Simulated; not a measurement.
# 6-layer 1T-CaCl2 (AA) in a perpendicular field, part 2 of 3

Wanted: the out-of-plane response of the 6-layer 1T-CaCl2 (AA). A positive field points along +c.

Plane-wave DFT, PBE-D3(BJ), built-in PAW.

So far. Step 2 (Relaxation): The lattice constant a goes from 3.762 to 4.077 Å.

### Step 3. Single point, field 0, start network

A sawtooth potential applies the field, turning back in the middle of the vacuum. With the dipole correction the typed value is the field outside the slab. The induced dipole is small, so the SCF threshold is tight.

The cell differs from the one that the last finished run ended in (c 100.984 → 49.534 Å).

input.yaml reads:

```yaml
crystal:
  lattice:
    - [4.0772767177, 0.0, 0.0]
    - [-2.0386383589, 3.5310252158, 0.0]
    - [0.0, 0.0, 49.534344715]
  atoms:
    - { symbol: Cl, position: [0.6666666667, 0.3333333333, 0.1816921179] }
    - { symbol: Ca, position: [0.0, 0.0, 0.210249188] }
    - { symbol: Cl, position: [0.3333333333, 0.6666666667, 0.238640875] }
    - { symbol: Cl, position: [0.6666666667, 0.3333333333, 0.2979275402] }
    - { symbol: Ca, position: [0.0, 0.0, 0.3262881167] }
    - { symbol: Cl, position: [0.3333333333, 0.6666666667, 0.3546422807] }
    - { symbol: Cl, position: [0.6666666667, 0.3333333333, 0.4137429612] }
    - { symbol: Ca, position: [0.0, 0.0, 0.4420935949] }
    - { symbol: Cl, position: [0.3333333333, 0.6666666667, 0.4704419264] }
    - { symbol: Cl, position: [0.6666666667, 0.3333333333, 0.5295580736] }
    - { symbol: Ca, position: [0.0, 0.0, 0.5579064051] }
    - { symbol: Cl, position: [0.3333333333, 0.6666666667, 0.5862570388] }
    - { symbol: Cl, position: [0.6666666667, 0.3333333333, 0.6453577193] }
    - { symbol: Ca, position: [0.0, 0.0, 0.6737118833] }
    - { symbol: Cl, position: [0.3333333333, 0.6666666667, 0.7020724598] }
    - { symbol: Cl, position: [0.6666666667, 0.3333333333, 0.761359125] }
    - { symbol: Ca, position: [0.0, 0.0, 0.789750812] }
    - { symbol: Cl, position: [0.3333333333, 0.6666666667, 0.8183078821] }
kpoints:
  mp_grid: { grid: [12, 12, 1] }
  band_path:
    path: [[0, 0, 0], [0.5, 0, 0], [0.33333333, 0.33333333, 0], [0, 0, 0]]
    npoints: 16
hamiltonian:
  xc: pbe
  dispersion: d3bj
scf:
  occupations: { method: fermi_dirac, width: 0.02585 }
  convergence: { dr2_threshold: 1.0e-10 }
efield:
  axis: 3
  dipole_correction: true
  ramp_position: 0.97
  ramp_width: 0.06
  amplitude: 0
output:
  dos: { projected: true, e_range: [-6, 5] }
  write_potential: true
  write_density: true
  volumetric_format: npy
  elf: true
```

On the command line:

```sh
$ dft run input.yaml --threads 4 --pin off --max-ram 16384MiB --backend cpu --events-out ev --progress --plain --runs-dir out
```

Numbers of over 12 decimals in the logs are rounded to 6 here.

The log of the run:

```text
[...]
Crystal: 18 atoms, lattice volume = 713.144 Å³
Basis set: ecut = 420 eV, 13881 PW (Γ)
Bands: 90, of which v1, the nominal top of the filled ones, is band 72 counted from 1 (71 counted from 0)
Symmetry: 6 space group operations
k-points: 19 of 144 (time reversal used)
[...]
SCF iter   1: F=—  HF=-23901.814916 eV  |F-HF|=—  |Δ(HF+E_count)|=         —  Δρ=6.35e-4  dr2=5.63e-3  ethr=1.77e-3  p=0.000 e·Å  D=3.98e-14 V/Å  ΔV_dip=-0.00 eV  dr2_dipole=1.47e-8  V_vac-E_F(+/−)=5.15/5.15 eV  ⟨swp⟩=16.5  Hψ=11822  notcnv=0  defer=20
efield: sawtooth ramp at fractional position 0.9700 (set: `efield.ramp_position`, or a place that a band, a saddle search or an elastic batch's reference lends), width 0.0600; the density the first Hamiltonian is built on has a dipole p = 0.000 e·Å; the dipole correction subtracts the counter field D = 3.98e-14 V/Å, which shifts the + side's vacuum level by -0.00 eV against the − side's; the planar-averaged density in the ramp window peaks in size at 3.5e-6 e/Å³
[...]
SCF iter   2: F=—  HF=-23901.820308 eV  |F-HF|=—  |Δ(HF+E_count)|=   5.39e-3  Δρ=3.81e-4  dr2=2.22e-3  ethr=3.91e-6  p=0.000 e·Å  D=2.24e-5 V/Å  ΔV_dip=-0.00 eV  dr2_dipole=8.84e-9  V_vac-E_F(+/−)=5.20/5.20 eV  ⟨swp⟩=2.6  Hψ=3550  notcnv=0  defer=163
[...]
SCF iter  10: F=-23901.820441 eV  HF=-23901.820441 eV  |F-HF|=7.28e-12  |Δ(HF+E_count)|=  6.55e-11  Δρ=4.19e-8  dr2=1.34e-11  ethr=1.00e-12  p=-0.000 e·Å  D=-9.54e-8 V/Å  ΔV_dip=0.00 eV  dr2_dipole=2.36e-14  V_vac-E_F(+/−)=5.22/5.22 eV  ⟨swp⟩=17.0  Hψ=7772  notcnv=0
SCF 1 converged in 10 iterations: F = -23901.820441 eV  dr2 = 1.34e-11
[...]
NSCF: frozen V_eff on 49 k-points
efield: sawtooth ramp at fractional position 0.9700 (kept from the solve that this one continues, or follows in the run), width 0.0600; the density the first Hamiltonian is built on has a dipole p = -0.000 e·Å; the dipole correction subtracts the counter field D = -9.54e-8 V/Å, which shifts the + side's vacuum level by +0.00 eV against the − side's; the planar-averaged density in the ramp window peaks in size at 1.3e-7 e/Å³
WARN: The output density's exchange-correlation potential varies sharply where the density is thin. Do not read a vacuum level from v_tot or v_xc, or from such a field of the output density. On a cell that repeats whose density bears no net charge and no dipole along the vacuum's axis use v_es (v_loc + v_h of the components); under efield.dipole_correction with no amplitude use v_es + v_field, which holds any externa [...]
SCF converged after 10 iterations
Free energy (F): -23901.820441 eV
[...]
Internal energy: -23901.820441 eV  (E = F + TS)
E sigma→0 (E₀):  -23901.820441 eV
Fermi energy:    1.572869 eV
Dipole field:    D = 0.000000 V/Å  (p = 0.000000 e·Å, saw-weighted, corrected)
Work function:   Φ+ = 5.2227 eV   Φ− = 5.2227 eV
Levels:          The Fermi level and band energies are counted from a zero that moves with the ramp; work functions are not
[...]
--- Band table (eV; the first three rows and the last of 19) ---
  k-point 0: bands = [... 68 lower, -1.4858, -1.3635, -1.1846, -1.0639, 4.5741, 4.6684, 4.8188, 4.9924, ... 14 higher]
  k-point 1: bands = [... 68 lower, -1.4474, -1.3035, -1.1725, -1.0812, 4.7470, 4.8205, 4.9124, 4.9528, ... 14 higher]
  k-point 2: bands = [... 68 lower, -1.3790, -1.2819, -1.2040, -1.1520, 4.7282, 4.7546, 4.7928, 4.8355, ... 14 higher]
  k-point 18: bands = [... 68 lower, -1.7185, -1.7185, -1.6691, -1.6691, 5.0787, 5.1455, 5.2429, 5.3541, ... 14 higher]
```

Run time: 2 min. Hardware: 4 threads of Arm Neoverse V1, shared host; peak memory 3 GiB; 8.1 min of CPU time.

In the SCF lines HF is the Harris–Foulkes energy and dr2 the Hartree energy of the density residual, in eV; the loop may stop once dr2 is under the threshold and the program's other checks hold. Hψ counts applications of the Hamiltonian.

Numbers from this step:

```yaml
dipole_along_the_normal: 5.50e-8 e·Å
gap_along_the_path: 5.275 eV
smallest_direct_gap_along_the_path: 5.638 eV
ionisation_energy_upper_face: 7.859 eV
electron_affinity_upper_face: 2.585 eV
gap_the_smaller_of_path_and_mesh: 5.275 eV
```

The electron's electrostatic potential energy less the Fermi level oscillates, so the rows of the table below give means over windows of 5.71 Å about each position, cut where the curve ends. Its maxima inside the range that stand out by 2 % of the span (Å: eV): 13.3: 1.78, 19.0: 1.75, 24.8: 1.75, 30.5: 1.75, 36.2: 1.78. Its minima: 10.5: -5.20, 16.1: -5.23, 21.9: -5.24, 27.7: -5.24, 33.4: -5.23, 39.1: -5.20.

Running mean over a fixed 2.6 Å (it still follows the layers) of the planar mean; the ramp of the sawtooth is left out. The electron's electrostatic potential energy less the Fermi level by z; means over each step:

| z (Å) | electron's electrostatic potential energy less the Fermi level (eV) |
| --- | --- |
| 6.57 | 3.36 |
| 12.28 | -1.96 |
| 17.99 | -1.99 |
| 23.70 | -1.99 |
| 29.41 | -1.99 |
| 35.12 | -1.97 |
| 40.83 | -0.395 |

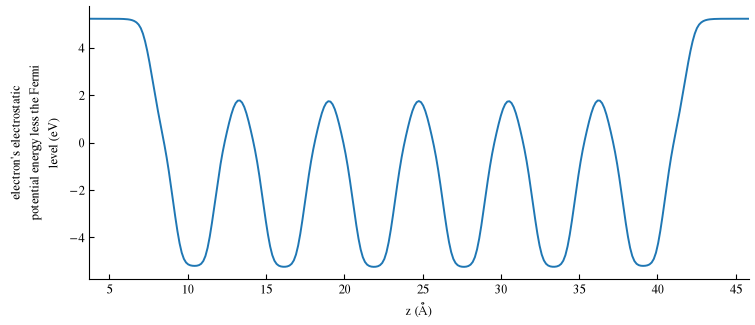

Electron's electrostatic potential energy less the Fermi level against z.

The density of states has structure finer than the step of the table below, so its rows give means over 0.5 eV, whole bins alone (the curve runs from -6 to 3.32 eV). Peaks (eV: height): -4.57: 51.8, -4.51: 81.0, -3.90: 69.3, -3.74: 52.3, -3.63: 53.6, -3.55: 71.5, -3.35: 58.3.

The density of states by energy, zero at the Fermi level of the run, which the smearing sets inside the gap; means over each step:

| energy (eV) | density of states (states/eV a cell) |
| --- | --- |
| -5.5 | 0 |
| -5.0 | 6.52 |
| -4.5 | 32.1 |
| -4.0 | 38.1 |
| -3.5 | 43.3 |
| -3.0 | 21.8 |
| -2.5 | 0.726 |
| -2.0 | 0 |
| -1.5 | 0 |
| -1.0 | 0 |
| -0.5 | 0 |
| 0.0 | 0 |
| 0.5 | 0 |
| 1.0 | 0 |
| 1.5 | 0 |
| 2.0 | 0 |
| 2.5 | 0.554 |
| 3.0 | 13.9 |

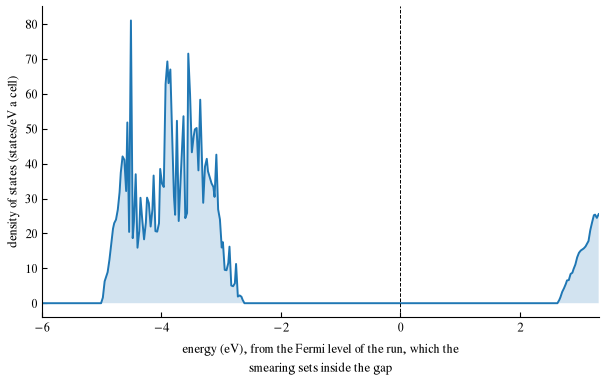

Density of states against energy.

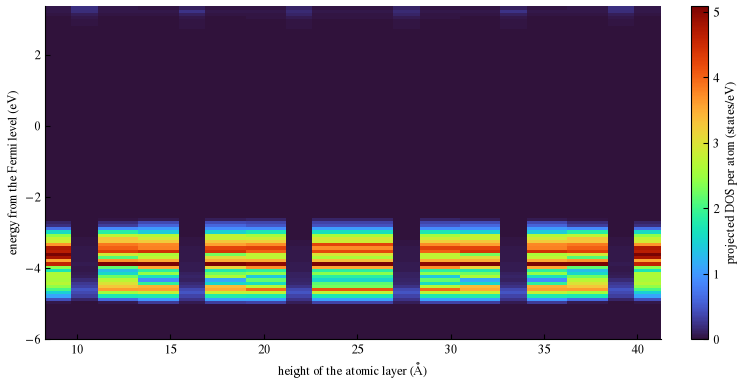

Projected DOS per atom over height of the atomic layer and energy from the Fermi level. Layers: Cl Ca Cl Cl Ca Cl Cl Ca Cl Cl Ca Cl Cl Ca Cl Cl Ca Cl from below.

Electronic bands along the path, in eV, zero at the Fermi level of the run, which the smearing sets inside the gap:

| point | band 69 | band 70 | band 71 | band 72 | band 73 | band 74 | band 75 | band 76 |
| --- | --- | --- | --- | --- | --- | --- | --- | --- |
| Γ | -3.06 | -2.94 | -2.76 | -2.64 | 3.00 | 3.10 | 3.25 | 3.42 |
| M | -3.29 | -3.20 | -3.13 | -3.09 | 2.64 | 2.68 | 2.75 | 2.82 |
| K | -3.29 | -3.29 | -3.24 | -3.24 | 3.51 | 3.57 | 3.67 | 3.78 |
| Γ | -3.06 | -2.94 | -2.76 | -2.64 | 3.00 | 3.10 | 3.25 | 3.42 |

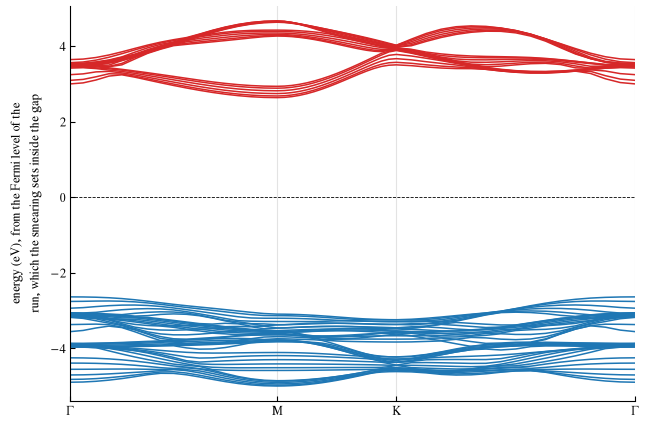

Electronic bands along the path; lines of filled and empty bands in two colours.

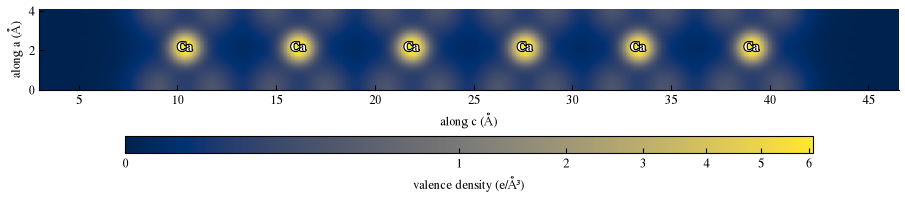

Valence density in the ca plane at fractional y = 0.000, with atoms of Ca within 0.2 Å of it. It is the smooth field of the valence electrons, not physical close to the nuclei. The map starts off the cell's origin, so that atoms lie inside it. The colour scale is stretched toward low values. The far vacuum is left out of the map.

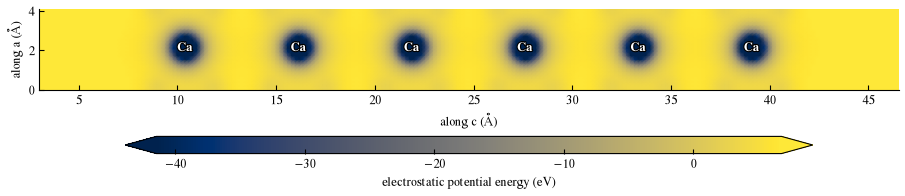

Electrostatic potential energy in the ca plane at fractional y = 0.000, with atoms of Ca within 0.2 Å of it. With pseudopotentials it is smooth inside the atoms' cores, unlike the true potential. The map starts off the cell's origin, so that atoms lie inside it. The far vacuum is left out of the map.

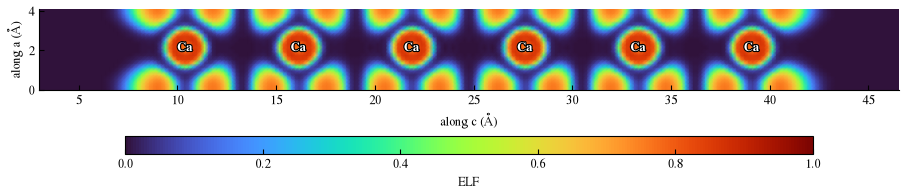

ELF in the ca plane at fractional y = 0.000, with atoms of Ca within 0.2 Å of it. It is the smooth field of the valence electrons, not physical close to the nuclei. The map starts off the cell's origin, so that atoms lie inside it. The far vacuum is left out of the map.

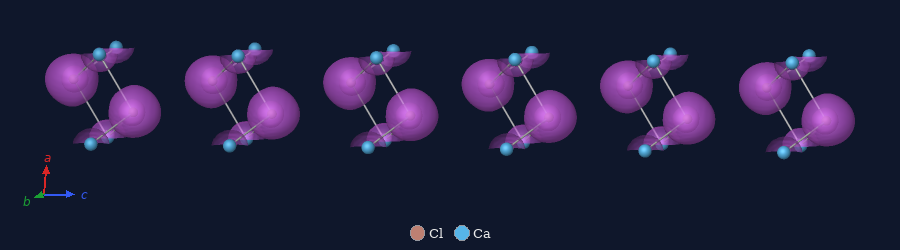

Surface of ELF = 0.82.

The gap is 5.27 eV, with the valence edge 7.86 eV and the conduction edge 2.58 eV under the upper vacuum level.

### Step 4. Atoms held, field 0.1 V/Å

Changes to input.yaml since step 3:

```diff
@@ -40,5 +40,4 @@
   ramp_width: 0.06
-  amplitude: 0
+  amplitude: 0.1
 output:
-  dos: { projected: true, e_range: [-6, 5] }
   write_potential: true
@@ -46,2 +45 @@
   volumetric_format: npy
-  elf: true
```

The log of the run:

```text
[...]
Crystal: 18 atoms, lattice volume = 713.144 Å³
Basis set: ecut = 420 eV, 13881 PW (Γ)
Bands: 90, of which v1, the nominal top of the filled ones, is band 72 counted from 1 (71 counted from 0)
Symmetry: 6 space group operations
k-points: 19 of 144 (time reversal used)
[...]
k-point 0: bands = [... 68 lower, -1.0912, -0.9621, -0.9621, -0.7554, 4.1798, 4.5204, 4.5204, 4.5473, ... 14 higher]
  k-point 1: bands = [... 68 lower, -1.0889, -1.0278, -0.9928, -0.7465, 4.3284, 4.4731, 4.5965, 4.6363, ... 14 higher]
  k-point 2: bands = [... 68 lower, -1.2067, -1.0754, -1.0057, -0.7641, 4.2565, 4.4758, 4.6970, 4.8046, ... 14 higher]
  k-point 18: bands = [... 68 lower, -1.4735, -1.4658, -1.2774, -1.2360, 4.6967, 4.9557, 4.9798, 4.9803, ... 14 higher]
[key lines of the parts left out:]
SCF converged after 11 iterations
Free energy (F): -23901.828874 eV
Fermi energy:    1.534476 eV
Dipole field:    D = 0.042794 V/Å  (p = 0.168657 e·Å, saw-weighted, corrected)
```

Wall time 2.1 min (4 threads); peak memory 2.6 GiB; 8.2 min of CPU time.

The dipole is 0.169 e·Å, and the gap 4.529 eV.

### Step 5. Single point, field -0.1 V/Å

Changes to input.yaml since step 4:

```diff
@@ -40,3 +40,3 @@
   ramp_width: 0.06
-  amplitude: 0.1
+  amplitude: -0.1
 output:
```

The log of the run:

```text
[...]
Crystal: 18 atoms, lattice volume = 713.144 Å³
Basis set: ecut = 420 eV, 13881 PW (Γ)
Bands: 90, of which v1, the nominal top of the filled ones, is band 72 counted from 1 (71 counted from 0)
Symmetry: 6 space group operations
k-points: 19 of 144 (time reversal used)
[...]
k-point 0: bands = [... 68 lower, -1.0912, -0.9621, -0.9621, -0.7554, 4.1798, 4.5204, 4.5204, 4.5473, ... 14 higher]
  k-point 1: bands = [... 68 lower, -1.0889, -1.0278, -0.9928, -0.7465, 4.3284, 4.4731, 4.5965, 4.6363, ... 14 higher]
  k-point 2: bands = [... 68 lower, -1.2067, -1.0754, -1.0057, -0.7641, 4.2565, 4.4758, 4.6970, 4.8046, ... 14 higher]
  k-point 18: bands = [... 68 lower, -1.4735, -1.4658, -1.2774, -1.2360, 4.6967, 4.9557, 4.9798, 4.9803, ... 14 higher]
[key lines of the parts left out:]
SCF converged after 11 iterations
Free energy (F): -23901.828874 eV
Fermi energy:    1.534476 eV
Dipole field:    D = -0.042794 V/Å  (p = -0.168657 e·Å, saw-weighted, corrected)
```

Run time: 2.1 min. Hardware: 4 threads; peak memory 2.6 GiB.

The dipole is -0.169 e·Å, and the gap 4.529 eV.

### Step 6. Atoms held, field 0.2 V/Å

Changes to input.yaml since step 5:

```diff
@@ -40,3 +40,3 @@
   ramp_width: 0.06
-  amplitude: -0.1
+  amplitude: 0.2
 output:
```

The log of the run:

```text
[...]
Crystal: 18 atoms, lattice volume = 713.144 Å³
Basis set: ecut = 420 eV, 13881 PW (Γ)
Bands: 90, of which v1, the nominal top of the filled ones, is band 72 counted from 1 (71 counted from 0)
Symmetry: 6 space group operations
k-points: 19 of 144 (time reversal used)
[...]
k-point 0: bands = [... 68 lower, -0.7986, -0.4013, -0.4013, -0.2770, 3.6320, 3.9654, 3.9654, 4.2247, ... 14 higher]
  k-point 1: bands = [... 68 lower, -0.7475, -0.5072, -0.4320, -0.2539, 3.7715, 3.9224, 4.0414, 4.2895, ... 14 higher]
  k-point 2: bands = [... 68 lower, -0.8228, -0.6288, -0.5146, -0.2446, 3.7039, 4.1352, 4.2492, 4.2511, ... 14 higher]
  k-point 18: bands = [... 68 lower, -1.0919, -0.9214, -0.7722, -0.6731, 4.1709, 4.4242, 4.4282, 4.6254, ... 14 higher]
[key lines of the parts left out:]
SCF converged after 11 iterations
Free energy (F): -23901.854174 eV
Fermi energy:    1.520041 eV
Dipole field:    D = 0.085597 V/Å  (p = 0.337344 e·Å, saw-weighted, corrected)
```

It took 2.2 min on 4 threads; peak memory 2.6 GiB; 8.7 min of CPU time.

The dipole is 0.337 e·Å, and the gap 3.483 eV.

(Continued in part 3 of 3.)

[Logs are printed without paths, hosts, clocks, repeated set-up lines and the standing remarks that a program may print on its own settings, such as how far it seeks lower states.]

[Hosts, paths, dates, database ids (printed as entryN), source tags and the programs' standing remarks are cut or masked in the printed files.]

[Maps of the electrostatic potential energy from the program leave out the sawtooth potential of an applied field or a dipole correction, so their vacuum need not be flat; planar profiles and work functions include it.]
